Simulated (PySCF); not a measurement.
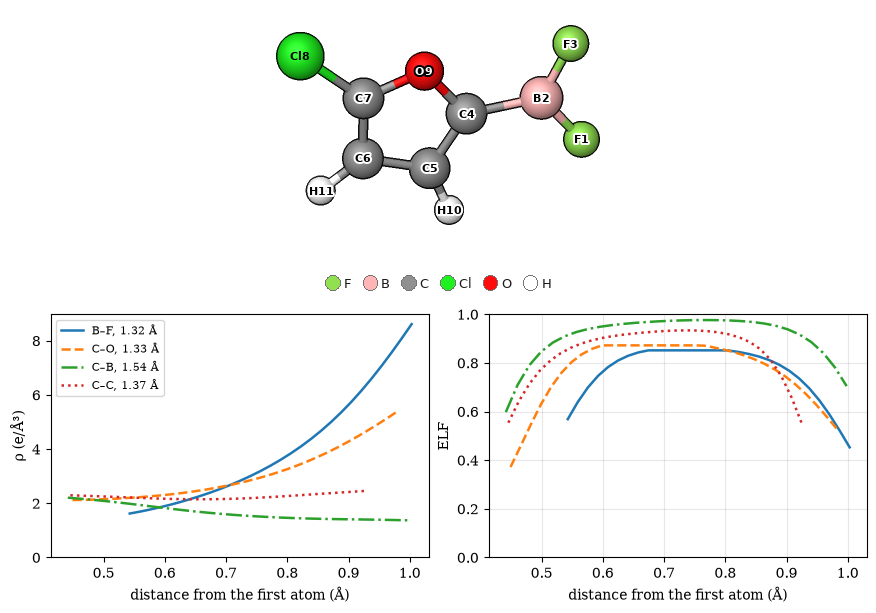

Figure 1: C$_{4}$H$_{2}$BClF$_{2}$O (SMILES FB(F)c1ccc(Cl)o1). Total electron density and ELF along straight lines between neighbouring atoms. The curves leave out the atomic cores. The structure is drawn too.

Geometry: GFN2-xTB.

Level of theory: PBE0/pcSseg-1, SCF density, gas phase, non-relativistic (PySCF 2.14.0).

```xyz
11

F     2.9186   -0.7390    0.1743
B     2.1210    0.2845   -0.0717
F     2.7368    1.4144   -0.3442
C     0.5946    0.1223   -0.0310
C    -0.1731   -0.9948    0.2378
C    -1.5209   -0.6110    0.1453
C    -1.4894    0.7214   -0.1760
Cl   -2.7541    1.8169   -0.4410
O    -0.2420    1.1721   -0.2844
H     0.2048   -1.9688    0.4728
H    -2.3908   -1.2154    0.2921
```

### Compare the contacts.

B–F (1.32 Å): ρ at the midpoint is about 2.3 e/Å³; the ELF peaks at about 0.85 between the atoms; a shared but strongly polarised pair.
C–O (1.33 Å): ρ is about 2.5 e/Å³ halfway; the ELF peaks at about 0.85 between the atoms; a shared but strongly polarised pair.
C–B (1.54 Å): ρ is about 1.5 e/Å³ halfway; the ELF peaks at about 1 between the atoms (a covalent bond).
C–C (1.37 Å): the density is about 2.2 e/Å³ at the midpoint; the ELF peaks at about 0.95 between the atoms (a covalent bond).

Cost: the PBE0/pcSseg-1 NMR shielding run behind this (11 atoms in its input) took 27 s of wall time on one thread of Arm Neoverse V2, with a peak memory of 0.74 GiB. The host was shared with other jobs, which can slow a run.
